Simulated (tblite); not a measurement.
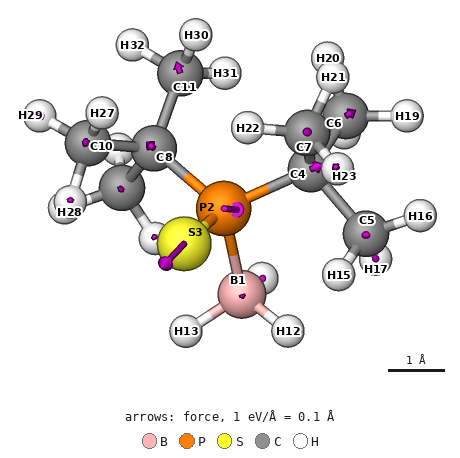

Starting geometry of C₈H₂₁BPS (charge −1) with the computed forces as purple arrows. Style: ball-and-stick. Shown at a tilt.

Method: GFN2-xTB geometry optimisation, gas phase in tblite. 

**What follows when this structure is relaxed?**

It isn't relaxed: the largest force vector, on the S atom, is 12.05 eV/Å. The final displacements have little in common with the starting forces (cosine between the two patterns 0.08). The energy falls by 72.4 kcal/mol in 168 geometry steps. An H atom moves most after the best rigid fit: 1.68 Å. By element the largest moves are H 1.68 Å, B 1.01 Å, S 0.90 Å, C 0.63 Å, P 0.40 Å. Among the contacts that change: C–S 2.769 → 3.286 Å, P–S 1.759 → 1.974 Å, C–P 1.763 → 1.923 Å, C–P 1.787 → 1.926 Å. Among the angles between lasting bonds that change: B–P–S 104.6° → 117.3°, C–P–C 118.0° → 108.0°, P–C–C 118.7° → 111.5°. Groups turn about C–C by about 65°, C–C by about 55°, C–P by about 40°. Cost: 6.1 s on 1 thread of Intel(R) Xeon(R) Platinum 8488C (shared host).
